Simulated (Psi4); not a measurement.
## Single-point calculation of BH$_{2}$O (charge +1)

- system: BH$_{2}$O, charge +1
- method: PBE/def2-SVPD, RKS (Psi4 1.11)

The geometry was optimised with PBE/def2-SVPD.

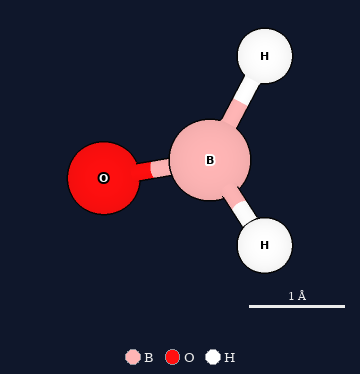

*The structure as given in the input (ball-and-stick view, seen at a tilt).*

**Summary**

- outcome: converged
- total energy: −100.614595 hartree
- basis functions: 59
- HOMO: −17.98 eV
- LUMO: −16.12 eV
- hardware: 1 thread of Intel Xeon (Sapphire Rapids), 32 GiB of memory available, shared host
- wall time: 3.6 s
- peak memory: 0.35 GiB

**Input file (job.inp)**
```
memory 1.6 GB

molecule {
  1 1
  B      0.004197    -0.011992    -0.011591
  O      1.026717    -0.341258     0.677902
  H     -1.091574    -0.573267     0.123438
  H      0.042523     0.889826    -0.859672
  units angstrom
  symmetry c1
}

set basis def2-SVPD
set reference rks

energy('pbe')
print_variables()
```

Launched with:
```bash
psi4 -i job.inp -o job.out -n 1
```

**What the program printed**
```
Psi4 1.11 release

   => Loading Basis Set <=

    Name: DEF2-SVPD
    Role: ORBITAL
    Keyword: BASIS

         ---------------------------------------------------------
                                   SCF
                              RKS Reference
                        1 Threads,   1525 MiB Core
         ---------------------------------------------------------

  ==> Geometry <==

    Molecular point group: c1
    Full point group: C1

    Geometry (in Angstrom), charge = 1, multiplicity = 1:

       Center              X                  Y                   Z               Mass
    ------------   -----------------  -----------------  -----------------  -----------------
         B           -0.526859718269     0.169655266881    -0.355265202610    11.009305360000
         O            0.495660281731    -0.159610733119     0.334227797390    15.994914619570
         H           -1.622630718269    -0.391619733119    -0.220236202610     1.007825032230
         H           -0.488533718269     1.071473266881    -1.203346202610     1.007825032230

  Running in c1 symmetry.

  Rotational constants: A =      7.61462  B =      1.17178  C =      1.01551 [cm^-1]
  Rotational constants: A = 228280.58603  B =  35129.15212  C =  30444.21778 [MHz]
  Nuclear repulsion =   24.952870495639562

  Charge       = 1
  Multiplicity = 1
  Electrons    = 14
  Nalpha       = 7
  Nbeta        = 7

  ==> Algorithm <==

  SCF Algorithm Type is DF.
  DIIS enabled.
  MOM disabled.
  Fractional occupation disabled.
  Guess Type is SAD.
  Energy threshold   = 1.00e-06
  Density threshold  = 1.00e-06
  Integral threshold = 1.00e-12

  ==> Primary Basis <==

  Basis Set: DEF2-SVPD
    Blend: DEF2-SVPD
    Number of shells: 25
    Number of basis functions: 59
    Number of Cartesian functions: 63
    Spherical Harmonics?: true
    Max angular momentum: 2

  ==> DFT Potential <==

   => LibXC <=

    Version 7.1.2

   => Composite Functional: PBE <=

    PBE GGA Exchange-Correlation Functional

    Deriv               =              1
    GGA                 =           TRUE
    Meta                =          FALSE

    Exchange Hybrid     =          FALSE
    MP2 Hybrid          =          FALSE

   => Exchange Functionals <=

    1.0000     XC_GGA_X_PBE

   => Correlation Functionals <=

    1.0000     XC_GGA_C_PBE

   => LibXC Density Thresholds  <==

    XC_GGA_C_PBE:  1.00E-12
    XC_GGA_X_PBE:  1.00E-15

   => Molecular Quadrature <=

    Radial Scheme          =       TREUTLER
    Pruning Scheme         =           NONE
    Nuclear Scheme         =       TREUTLER

    Blocking Scheme        =         OCTREE
    BS radius alpha        =              1
    Pruning alpha          =              1
    Radial Points          =             75
    Spherical Points       =            302
    Total Points           =          88212
    Total Blocks           =            705
    Max Points             =            256
    Max Functions          =             59
    Weights Tolerance      =       1.00E-15

   => Loading Basis Set <=

    Name: (DEF2-SVPD AUX)
    Role: JKFIT
    Keyword: DF_BASIS_SCF

  ==> Integral Setup <==

  DFHelper Memory: AOs need 0.006 GiB; user supplied 0.971 GiB.
  SCF_SUBTYPE=INCORE selected. In-core MEM_DF algorithm will be used.
  Using in-core AOs.

  ==> MemDFJK: Density-Fitted J/K Matrices <==

    J tasked:                   Yes
    K tasked:                    No
    wK tasked:                   No
    Memory [MiB]:               994
    Algorithm:                 Core
    Schwarz Cutoff:           1E-12
    Mask sparsity (%):       0.0000
    Fitting Condition:        1E-10

   => Auxiliary Basis Set <=

  Basis Set: (DEF2-SVPD AUX)
    Blend: DEF2-UNIVERSAL-JKFIT
    Number of shells: 62
    Number of basis functions: 188
    Number of Cartesian functions: 222
    Spherical Harmonics?: true
    Max angular momentum: 4

  Cached 100.0% of DFT collocation blocks in 0.147 [GiB].

  Minimum eigenvalue in the overlap matrix is 7.5690852741E-04.
  Reciprocal condition number of the overlap matrix is 1.2165161035E-04.
    Using symmetric orthogonalization.

  ==> Pre-Iterations <==

  SCF Guess: Superposition of Atomic Densities via on-the-fly atomic UHF (no occupation information).

   -------------------------
    Irrep   Nso     Nmo
   -------------------------
     A         59      59
   -------------------------
    Total      59      59
   -------------------------

  ==> Iterations <==

                           Total Energy        Delta E     RMS |[F,P]|

   @DF-RKS iter SAD:  -100.53406962640513   -1.00534e+02   0.00000e+00
   @DF-RKS iter   1:  -100.53666470662047   -2.59508e-03   7.09426e-03 ADIIS/DIIS
   @DF-RKS iter   2:   -99.53972601110517    9.96939e-01   2.30182e-02 ADIIS/DIIS
   @DF-RKS iter   3:  -100.60962609968601   -1.06990e+00   1.53228e-03 ADIIS/DIIS
   @DF-RKS iter   4:  -100.61396374909251   -4.33765e-03   5.88032e-04 ADIIS/DIIS
   @DF-RKS iter   5:  -100.61453759656996   -5.73847e-04   1.62173e-04 ADIIS/DIIS
   @DF-RKS iter   6:  -100.61459199150516   -5.43949e-05   3.85495e-05 DIIS
   @DF-RKS iter   7:  -100.61459515274312   -3.16124e-06   3.41694e-06 DIIS
   @DF-RKS iter   8:  -100.61459517470115   -2.19580e-08   1.75875e-07 DIIS
  Energy and wave function converged.

  ==> Post-Iterations <==

   Electrons on quadrature grid:
      Ntotal   =   13.9999990287 ; deviation = -9.713e-07

    Orbital Energies [Eh]
    ---------------------

    Doubly Occupied:

       1A    -19.187454     2A     -6.900299     3A     -1.250637
       4A     -0.787004     5A     -0.728047     6A     -0.701515
       7A     -0.660864

    Virtual:

       8A     -0.592446     9A     -0.358814    10A     -0.197024
      11A     -0.182177    12A     -0.142284    13A     -0.140609
      14A     -0.087340    15A     -0.086815    16A     -0.081825
      17A     -0.054327    18A     -0.031451    19A      0.015084
      20A      0.021710    21A      0.037106    22A      0.061600
      23A      0.068686    24A      0.080951    25A      0.107250
      26A      0.127003    27A      0.170651    28A      0.174419
      29A      0.178806    30A      0.257803    31A      0.259100
      32A      0.283027    33A      0.288691    34A      0.327591
      35A      0.367427    36A      0.420508    37A      0.537229
      38A      0.619991    39A      0.634915    40A      0.756919
      41A      0.799955    42A      0.908524    43A      0.961054
      44A      1.002773    45A      1.056961    46A      1.140431
      47A      1.150890    48A      1.312719    49A      1.409321
      50A      1.434188    51A      1.507571    52A      1.824020
      53A      2.075468    54A      2.076448    55A      2.372336
      56A      2.417255    57A      2.568410    58A      2.791783
      59A      3.063064

    Final Occupation by Irrep:
              A
    DOCC [     7 ]
    NA   [     7 ]
    NB   [     7 ]

  @DF-RKS Final Energy:  -100.61459517470115

   => Energetics <=

    Nuclear Repulsion Energy =             24.9528704956395622
    One-Electron Energy =                -181.5605425927227259
    Two-Electron Energy =                  68.7648127277403631
    DFT Exchange-Correlation Energy =     -12.7717358053583414
    Empirical Dispersion Energy =           0.0000000000000000
    VV10 Nonlocal Energy =                  0.0000000000000000
    Total Energy =                       -100.6145951747011509

Computation Completed

Properties will be evaluated at   0.000000,   0.000000,   0.000000 [a0]

Properties computed using the SCF density matrix

 Multipole Moments:

 ------------------------------------------------------------------------------------
     Multipole            Electronic (a.u.)      Nuclear  (a.u.)        Total (a.u.)
 ------------------------------------------------------------------------------------

 L = 1.  Multiply by 2.5417464519 to convert [e a0] to [Debye]
 Dipole X            :          0.0615917           -1.4743280           -1.4127363
 Dipole Y            :         -0.0198847            0.4747824            0.4548977
 Dipole Z            :          0.0415673           -0.9941585           -0.9525912
 Magnitude           :                                                    1.7635719

 ------------------------------------------------------------------------------------

	total time  =          3 seconds =       0.05 minutes

  Variable Map:
  ----------------------------------------------------------------------------
  "CURRENT ENERGY"              =>    -100.614595174701
  "CURRENT REFERENCE ENERGY"    =>    -100.614595174701
  "DD SOLVATION ENERGY"         =>       0.000000000000
  "DFT FUNCTIONAL TOTAL ENERGY" =>    -100.614595174701
  "DFT TOTAL ENERGY"            =>    -100.614595174701
  "DFT VV10 ENERGY"             =>       0.000000000000
  "DFT XC ENERGY"               =>     -12.771735805358
  "GRID ELECTRONS ALPHA"        =>       6.999999514373
  "GRID ELECTRONS BETA"         =>       6.999999514373
  "GRID ELECTRONS TOTAL"        =>      13.999999028746
  "NUCLEAR REPULSION ENERGY"    =>      24.952870495640
  "ONE-ELECTRON ENERGY"         =>    -181.560542592723
  "PCM POLARIZATION ENERGY"     =>       0.000000000000
  "PE ENERGY"                   =>       0.000000000000
  "SCF ITERATION ENERGY"        =>    -100.614595174701
  "SCF ITERATIONS"              =>       8.000000000000
  "SCF TOTAL ENERGY"            =>    -100.614595174701
  "TWO-ELECTRON ENERGY"         =>      68.764812727740
  "XC GRID RADIAL POINTS"       =>      75.000000000000
  "XC GRID SPHERICAL POINTS"    =>     302.000000000000
  "XC GRID TOTAL POINTS"        =>   88212.000000000000

  Array Variable Map:
  ----------------------------------------------------------------------------
  "CURRENT DIPOLE"              =>      -1.412736314567 ... -0.952591221879 1 by 3
  "SCF DIPOLE"                  =>      -1.412736314567 ... -0.952591221879 1 by 3
  "SCF TOTAL ENERGIES"          =>    -100.534069626405 ... -100.614595174701 1 by 9

    Psi4 run time: 0:00:02.38
```

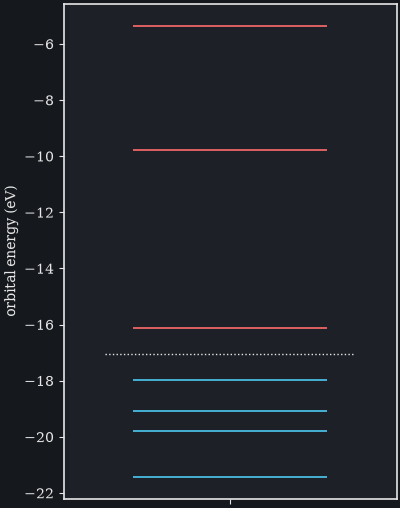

*Orbital energies near the frontier; the dotted line parts filled from empty levels, and levels within 0.02 eV of each other stand side by side.*

Highest filled −17.98 eV, lowest empty −16.12 eV, 1.86 eV apart.
